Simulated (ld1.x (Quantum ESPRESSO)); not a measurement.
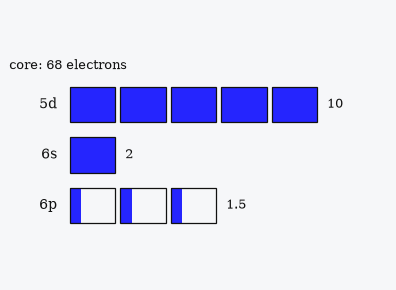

Fig. 1: The valence shells of the reference configuration: a box for each of the 2l + 1 orbitals, shaded by the share of the shell that is filled, with the electron count at the right. The shells are those of the unaltered input.

**Run report: Pb, pseudopotential generation**

- system: lead (Pb, Z = 82), core [Xe] 4f14, reference valence 5d10 6s2 6p1.5 (an ion of charge +0.5), valence charge 14. (This line and the method describe the unaltered input from which the odd one was made.)
- method: TM potential, PBE, scalar-relativistic, made with ld1.x (Quantum ESPRESSO) 7.5

**Input file**
```
 &input
   title='Pb', zed=82., rel=1, dft='PBE', iswitch=3,
   config='[Xe] 4f14 5d10 6s2 6p1.5',
   nld=3, rlderiv=2.20, eminld=-4.0, emaxld=5.0, deld=0.02
 /
 &inputp
   pseudotype=2, tm=.true., lloc=1,
   nlcc=.false.,
   file_pseudopw='Pb.UPF', file_wfcaegen='ae.wfc', file_wfcncgen='nc.wfc', file_beta='beta', file_chi='chi'
 /
3
6P  2  1   1.50   0.00  2.00  2.00  0.0
5D  3  2  10.00   0.00  1.75  1.75  0.0
6S  1  0   2.00   0.00  1.85  1.85  0.0
 &test
   configts(1)='5d10 6s2 6p1.5'
 /
```

Hardware: 1 CPU thread, shared host.

Command:
```bash
ld1.x < Pb.in > Pb.out
```

**Log**
```
     Program LD1 v.7.5

 %%%%%%%%%%%%%%%%%%%%%%%%%%%%%%%%%%%%%%%%%%%%%%%%%%%%%%%%%%%%%%%%%%%%%%%%%%%%%%
     Error in routine ld1_setup (3):
     mismatch between lloc and l of the wavefunction chosen for local potential
 %%%%%%%%%%%%%%%%%%%%%%%%%%%%%%%%%%%%%%%%%%%%%%%%%%%%%%%%%%%%%%%%%%%%%%%%%%%%%%

     stopping ...
```

**What the run reported**

| quantity | value |
| --- | --- |
| outcome | refused by the program |

**What went wrong**

This input holds a deliberate fault: lloc set to 1 without reordering the list of waves. The generator stopped with the message “ld1_setup: mismatch between lloc and l of the wavefunction chosen for local potential”.

Cost: the run behind this lasted 0.57 s of wall time on one thread (processor not recorded).
